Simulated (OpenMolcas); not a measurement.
**PH (SMILES [PH]): a chain of runs**

Aim: the energy (UHF/3-21G), then the energy (CASSCF(4,4)/3-21G), then the energy (CASPT2(4,4)/3-21G), then the energy (SC-NEVPT2(4,4)/3-21G), then a single-point energy (MRCI(4,4)/3-21G) of PH. 

The calculation is run with OpenMolcas 26.06.

3 further runs of the same task are left out: 3 set aside as unsound or not needed.

## Step 1: Starting point

PH has 2 atoms, charge 0, and is taken as a triplet. As SMILES, `[PH]`. The P1–H2 distance was set to 3.498 Å, away from the relaxed value.

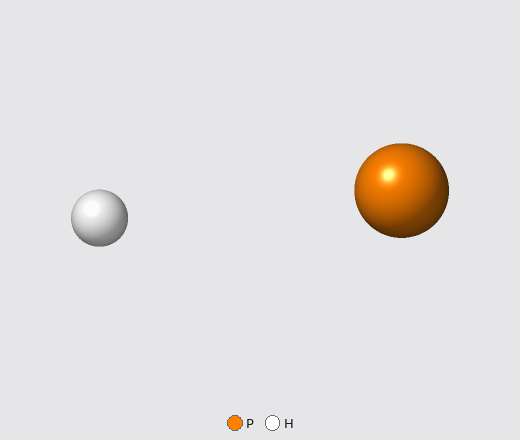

Viewed from a chosen angle; phosphorus orange, hydrogen white.

## Step 2: The energy at UHF/3-21G (run 1)

File step1.inp:

```
&gateway
  baslib=$CurrDir
  coord
  2
  angstrom
  P        0.000000       0.000000      -2.098630
  H        0.000000       0.000000       1.399070
  basis=3-21G
  group=NoSym

&seward

&scf
  uhf
  spin=3
  scramble=0.25
  prorbitals=1 1
```

The basis set 3-21G is read from a file made from the Basis Set Exchange's data (not shown).

Run with:

```sh
$ export MOLCAS_MEM=1860
$ pymolcas step1.inp > step1.log
```

Standard output:

```text
--- Start Module: gateway ---
[...]
--- Stop Module: gateway /rc=_RC_ALL_IS_WELL_ ---
--- Start Module: seward ---
[...]
      Basis functions           15
--- Stop Module: seward /rc=_RC_ALL_IS_WELL_ ---
[...]
--- Start Module: scf ---
[...]
       Convergence after  25 Iterations
[...]
::    Total SCF energy                               -339.4500251541
[...]
      Total spin, S                                     1.2989936734
[...]
      Total electronic charge=   16.000000
      Total            charge=   -0.000000
[...]
      Dipole Moment (debye):
      Origin of the operator (angstrom)=    0.0000    0.0000   -1.9884
                   X= -5.8835E-07               Y=  2.4643E-07               Z= -1.8062E-02           Total=  1.8062E-02
      Quadrupole Moment (debye*angstrom):
[...]
--- Stop Module: scf /rc=_RC_ALL_IS_WELL_ ---
[...]
```

Run time: 3.3 s. Hardware: 1 thread of Intel Xeon Platinum 8488C (Sapphire Rapids), shared host; peak memory 0.37 GiB.

## Step 3: The energy at CASSCF(4,4)/3-21G (run 2)

File step2.input:

```
&gateway
 baslib=$CurrDir
 coord
 2
 angstrom
 P        0.000000       0.000000      -2.098630
 H        0.000000       0.000000       1.399070
 basis=3-21G
 group=NoSym

&seward

&rasscf
 fileorb=$CurrDir/step1.UnaOrb
 spin=3
 nactel=4 0 0
 inactive=6
 ras2=4
 orblisting=Nothing
 orbappear=Compact
```

The basis set 3-21G is read from a file made from the Basis Set Exchange's data (not shown).

Run with:

```sh
$ export MOLCAS_MEM=1860
$ pymolcas step2.input > step2.log
```

Standard output:

```text
--- Start Module: gateway ---
[...]
--- Stop Module: gateway /rc=_RC_ALL_IS_WELL_ ---
--- Start Module: seward ---
[...]
      Basis functions           15
--- Stop Module: seward /rc=_RC_ALL_IS_WELL_ ---
[...]
--- Start Module: rasscf ---
[...]
      Number of active orbitals                  4
[...]
      Spin quantum number                      1.0
[...]
      Active orbitals                            4
[...]
      Number of CSFs                            15
[...]
      Number of root(s) required                 1
[...]
      Convergence after  8 iterations
[...]
      printout of CI-coefficients larger than  0.05 for root  1
      energy=    -339.497232
      conf/sym  1111     Coeff  Weight
             1  2uu0  -0.64182 0.41193
             6  uduu   0.39504 0.15605
             9  uudu  -0.22807 0.05202
            10  uuud  -0.32254 0.10404
            15  0uu2   0.52532 0.27596
      Natural orbitals and occupation numbers for root  1
      sym 1:   1.135970   1.000000   1.000000   0.864030
      ************************************************************************************************************************
      *                                                    Final results                                                     *
[...]
::    RASSCF root number  1 Total energy:   -339.49723214
[...]
      Total electronic charge=   16.000000
      Total            charge=   -0.000000
[...]
      Dipole Moment (debye):
      Origin of the operator (angstrom)=    0.0000    0.0000   -1.9884
                   X= -6.3955E-07               Y=  3.5347E-07               Z=  2.2965E-03           Total=  2.2965E-03
      Quadrupole Moment (debye*angstrom):
[...]
--- Stop Module: rasscf /rc=_RC_ALL_IS_WELL_ ---
[...]
```

Run time: 2.8 s. Hardware: 1 thread of Intel Xeon Platinum 8488C (Sapphire Rapids), shared host; peak memory 0.37 GiB.

## Step 4: A single-point energy at CASPT2(4,4)/3-21G (run 3)

File step3.input:

```
>>> EXPORT MOLCAS_PRINT=2

&GATEWAY
  BASLIB=$CurrDir
  COORD
  2
  angstrom
  P        0.000000       0.000000      -2.098630
  H        0.000000       0.000000       1.399070
  BASIS=3-21G
  GROUP=NoSym

&SEWARD

&RASSCF
  FILEORB=$CurrDir/step2.RasOrb
  SPIN=3
  NACTEL=4 0 0
  INACTIVE=6
  RAS2=4
  ORBLISTING=Nothing
  ORBAPPEAR=Compact

&CASPT2
  IMAGINARY=0.1
  FROZEN=5
```

The basis set 3-21G is read from a file made from the Basis Set Exchange's data (not shown).

Run with:

```sh
$ export MOLCAS_MEM=1860
$ pymolcas step3.input > step3.log
```

Standard output:

```text
--- Start Module: gateway ---
[...]
--- Stop Module: gateway /rc=_RC_ALL_IS_WELL_ ---
[...]
      Basis functions           15
[...]
--- Start Module: rasscf ---
[...]
      Number of active orbitals                  4
[...]
      Spin quantum number                      1.0
[...]
      Active orbitals                            4
[...]
      Number of CSFs                            15
[...]
      Number of root(s) required                 1
[...]
      Convergence after  4 iterations
[...]
      printout of CI-coefficients larger than  0.05 for root  1
      energy=    -339.497232
      conf/sym  1111     Coeff  Weight
             1  2uu0  -0.64182 0.41193
             6  uduu   0.39504 0.15605
             9  uudu  -0.22807 0.05202
            10  uuud  -0.32254 0.10404
            15  0uu2   0.52532 0.27596
      Natural orbitals and occupation numbers for root  1
      sym 1:   1.135970   1.000000   1.000000   0.864030
      ************************************************************************************************************************
      *                                                    Final results                                                     *
[...]
::    RASSCF root number  1 Total energy:   -339.49723214
[...]
      Total electronic charge=   16.000000
      Total            charge=   -0.000000
[...]
      Dipole Moment (debye):
      Origin of the operator (angstrom)=    0.0000    0.0000   -1.9884
                   X= -3.0466E-08               Y=  1.6875E-08               Z=  2.3174E-03           Total=  2.3174E-03
      Quadrupole Moment (debye*angstrom):
[...]
--- Stop Module: rasscf /rc=_RC_ALL_IS_WELL_ ---
[...]
      E2 (Variational):          -0.0136758228
      Total energy:            -339.5109079641
[...]
      Reference weight:           0.99344
[...]
::    CASPT2 Root  1     Total energy:   -339.51090796
[...]
```

Wall time 2.6 s (1 thread of Intel Xeon Platinum 8488C (Sapphire Rapids), shared host); peak memory 0.37 GiB.

## Step 5: A single-point energy at SC-NEVPT2(4,4)/3-21G (run 4)

File step4.inp:

```
* HP NEVPT2

&GATEWAY
  BasLib = $CurrDir
  Coord
  2
  angstrom
  P        0.000000       0.000000      -2.098630
  H        0.000000       0.000000       1.399070
  Basis = 3-21G
  Group = NoSym

&SEWARD

&RASSCF
  FileOrb = $CurrDir/step2.RasOrb
  Spin = 3
  Nactel = 4 0 0
  Inactive = 6
  Ras2 = 4
  OrbListing = Nothing
  OrbAppear = Compact

&CASPT2
  SC-NEVPT2
  Frozen = 5
```

The basis set 3-21G is read from a file made from the Basis Set Exchange's data (not shown).

Run with:

```sh
$ export MOLCAS_MEM=1860
$ pymolcas step4.inp > step4.log
```

Standard output:

```text
--- Start Module: gateway ---
[...]
--- Stop Module: gateway /rc=_RC_ALL_IS_WELL_ ---
[...]
      Basis functions           15
[...]
--- Start Module: rasscf ---
[...]
      Number of active orbitals                  4
[...]
      Spin quantum number                      1.0
[...]
      Active orbitals                            4
[...]
      Number of CSFs                            15
[...]
      Number of root(s) required                 1
[...]
      Convergence after  4 iterations
[...]
      printout of CI-coefficients larger than  0.05 for root  1
      energy=    -339.497232
      conf/sym  1111     Coeff  Weight
             1  2uu0  -0.64182 0.41193
             6  uduu   0.39504 0.15605
             9  uudu  -0.22807 0.05202
            10  uuud  -0.32254 0.10404
            15  0uu2   0.52532 0.27596
      Natural orbitals and occupation numbers for root  1
      sym 1:   1.135970   1.000000   1.000000   0.864030
      ************************************************************************************************************************
      *                                                    Final results                                                     *
[...]
::    RASSCF root number  1 Total energy:   -339.49723214
[...]
      Total electronic charge=   16.000000
      Total            charge=   -0.000000
[...]
      Dipole Moment (debye):
      Origin of the operator (angstrom)=    0.0000    0.0000   -1.9884
                   X= -3.0466E-08               Y=  1.6875E-08               Z=  2.3174E-03           Total=  2.3174E-03
      Quadrupole Moment (debye*angstrom):
[...]
      E2 (Variational):          -0.0125196546
[...]
      E2 (Variational):          -0.0125177463
      Total energy:            -339.5097498875
[...]
      Reference weight:           0.99459
[...]
::    SC-NEVPT2 Root  1     Total energy:   -339.50974989
[...]
```

Run time: 2.4 s. Hardware: 1 thread of Intel Xeon Platinum 8488C (Sapphire Rapids), shared host; peak memory 0.37 GiB.

## Step 6: A single-point energy at MRCI(4,4)/3-21G (run 5)

File step5.input:

```
>>> EXPORT MOLCAS_PRINT=2
&GATEWAY
BasLib = $CurrDir
Coord
2
angstrom
P        0.000000       0.000000      -2.098630
H        0.000000       0.000000       1.399070
Basis = 3-21G
Group = NoSym
&SEWARD
&RASSCF
FileOrb = $CurrDir/step2.RasOrb
Spin = 3
Nactel = 4 0 0
Inactive = 6
Ras2 = 4
OrbListing = Nothing
OrbAppear = Compact
&MOTRA
LumOrb
Frozen = 5
&GUGA
Electrons = 6
Spin = 3
Inactive = 1
Active = 4
CIAll = 1
&MRCI
SDCI
```

The basis set 3-21G is read from a file made from the Basis Set Exchange's data (not shown).

Run with:

```sh
$ export MOLCAS_MEM=1860
$ pymolcas step5.input > step5.log
```

Standard output:

```text
[...]
      Basis functions           15
[...]
      Number of active orbitals                  4
[...]
      Spin quantum number                      1.0
[...]
      Active orbitals                            4
[...]
      Number of CSFs                            15
[...]
      Number of root(s) required                 1
[...]
      Convergence after  4 iterations
[...]
      printout of CI-coefficients larger than  0.05 for root  1
      energy=    -339.497232
      conf/sym  1111     Coeff  Weight
             1  2uu0  -0.64182 0.41193
             6  uduu   0.39504 0.15605
             9  uudu  -0.22807 0.05202
            10  uuud  -0.32254 0.10404
            15  0uu2   0.52532 0.27596
      Natural orbitals and occupation numbers for root  1
      sym 1:   1.135970   1.000000   1.000000   0.864030
      ************************************************************************************************************************
      *                                                    Final results                                                     *
[...]
::    RASSCF root number  1 Total energy:   -339.49723214
[...]
      Dipole Moment (debye):
      Origin of the operator (angstrom)=    0.0000    0.0000   -1.9884
                   X= -3.0466E-08               Y=  1.6875E-08               Z=  2.3174E-03           Total=  2.3174E-03
      Quadrupole Moment (debye*angstrom):
[...]
       (But an ACPF correction will be computed)
       USE THE DEFAULT ACPF G-VALUE GFAC=  0.33333333333333331
[...]
                      CI ENERGY:  -339.51490315
[...]
                ACPF CORRECTION:    -0.00012973
[...]
      Total electronic charge=   16.000000
      Total            charge=    0.000000
[...]
     ACPF CORRECTION:     -0.00012973
[...]
  CI State   1     Total energy:   -339.51490315     QDav:     -0.00019531     QACPF:     -0.00012973
[...]
```

Wall time 2.4 s (1 thread of Intel Xeon Platinum 8488C (Sapphire Rapids), shared host); peak memory 0.37 GiB.

## Step 7: Results

```
                                                   quantity          value
                             run 1, UHF/3-21G: total energy  -339.45003 Eh
                            run 1, UHF/3-21G: dipole moment         0.02 D
       run 1, UHF/3-21G: HOMO energy (highest over α and β)       -9.36 eV
        run 1, UHF/3-21G: LUMO energy (lowest over α and β)        0.51 eV
                                     run 1, UHF/3-21G: ⟨S²⟩          2.986
                     run 2, CASSCF(4,4)/3-21G: total energy  -339.49723 Eh
   run 2, CASSCF(4,4)/3-21G: dipole moment (CASSCF density)         0.00 D
                     run 3, CASPT2(4,4)/3-21G: total energy  -339.51091 Eh
   run 3, CASPT2(4,4)/3-21G: dipole moment (CASSCF density)         0.00 D
                  run 4, SC-NEVPT2(4,4)/3-21G: total energy  -339.50975 Eh
run 4, SC-NEVPT2(4,4)/3-21G: dipole moment (CASSCF density)         0.00 D
                       run 5, MRCI(4,4)/3-21G: total energy  -339.51490 Eh
     run 5, MRCI(4,4)/3-21G: dipole moment (CASSCF density)         0.00 D
```

In words: ⟨S²⟩ (run 1, UHF/3-21G) is 2.99 where a pure triplet has 2.00: the reference is spin-contaminated. The run (run 1, UHF/3-21G) may have ended on a state above the lowest.
